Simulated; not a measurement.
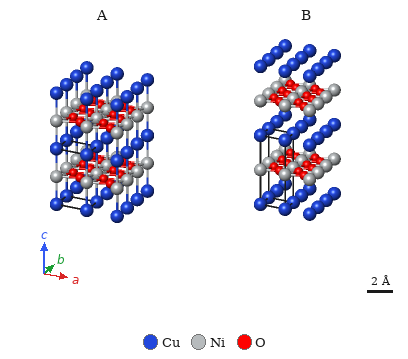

Two geometries of crystalline CuNiO$_{2}$ (a generated structure, set up in P6/mmm) (coarse preliminary run), drawn at one scale. One is the start of a relaxation, the other its converged end. The picture is a ball-and-stick view of the cell of the calculation, repeated 2 × 3 × 2 with one cell outlined, seen slightly off an axis.

The calculation used DFT PBE, scalar-relativistic, plane waves, PAW. (plane-wave cutoff 420 eV; k-point mesh 6 × 6 × 4; occupations gaussian; smearing width 0.1 eV; collinear spin; cell and atoms relaxed; force threshold 0.04 eV/Å; at most 70 steps)

Q: Which geometry has the lower energy?

A: Structure A is the relaxed one. No atom moves by more than 0.005 Å relative to the cell. The volume changes by +22.5 %, with a = b 2.843 → 3.505 Å (+23.3 %), c 5.872 → 4.734 Å (−19.4 %). Among the contacts that change: Cu–Ni 2.936 → 2.367 Å, O–O 1.642 → 2.024 Å, Ni–O 1.642 → 2.024 Å. New bonds form: Cu–Ni (2.94 → 2.37 Å). The space group stays P6/mmm (No. 191). Over 12 accepted moves (14 points after the start) the energy falls by 7.345 eV per cell of the calculation. All forces vanish by symmetry, so only the cell relaxes. The pressure goes from 123.53 to −0.01 GPa. The SCF was repeated twice at an unchanged geometry on a basis and grid sized afresh for the cell, which shifted the energy by 0.439 eV per cell of the calculation at most. The program noted that the starting moments weren't kept. The run may lie on a higher electronic state than the lowest, so the end point isn't shown to be the ground-state structure. Cost: 60 s on 1 thread of Intel(R) Xeon(R) Platinum 8488C (Sapphire Rapids), with other jobs on the host, peak memory 0.43 GiB.
